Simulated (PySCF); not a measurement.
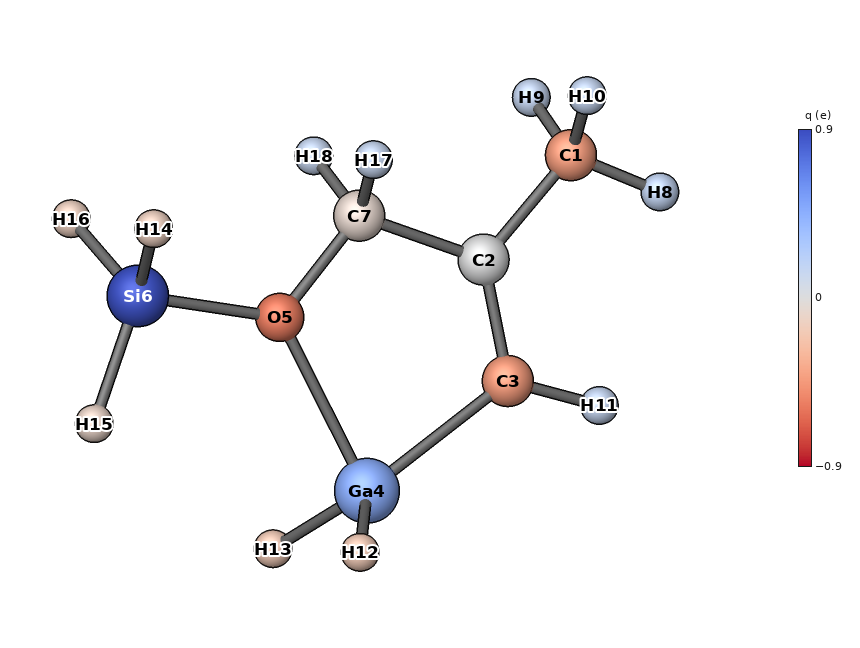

Atoms are coloured by their IAO charges. The computed structure is the end point of a GFN2-xTB optimisation. No frequency run is at hand to confirm it as a minimum. Properties computed with PBE0/pcSseg-1, gas phase (PySCF 2.14.0).

Give the IAO charges atom by atom.

```csv
atom,value (e)
C1,−0.43
C2,0.01
C3,−0.43
Ga4,0.45
O5,−0.56
Si6,0.86
C7,−0.07
H8,0.15
H9,0.14
H10,0.14
H11,0.14
H12,−0.17
H13,−0.17
H14,−0.13
H15,−0.10
H16,−0.13
H17,0.14
H18,0.14
```

The geometry is semi-empirical. Around Ga, Si such bond lengths and angles can be off by a tenth of an ångström or more and by several degrees, and values that hang on the shape move with them.

Run time: the PBE0/pcSseg-1 NMR shielding run behind this (18 atoms in its input) took 82 s of wall time on one thread of Arm Neoverse N1, with a peak memory of 1 GiB. The host was shared with other jobs.
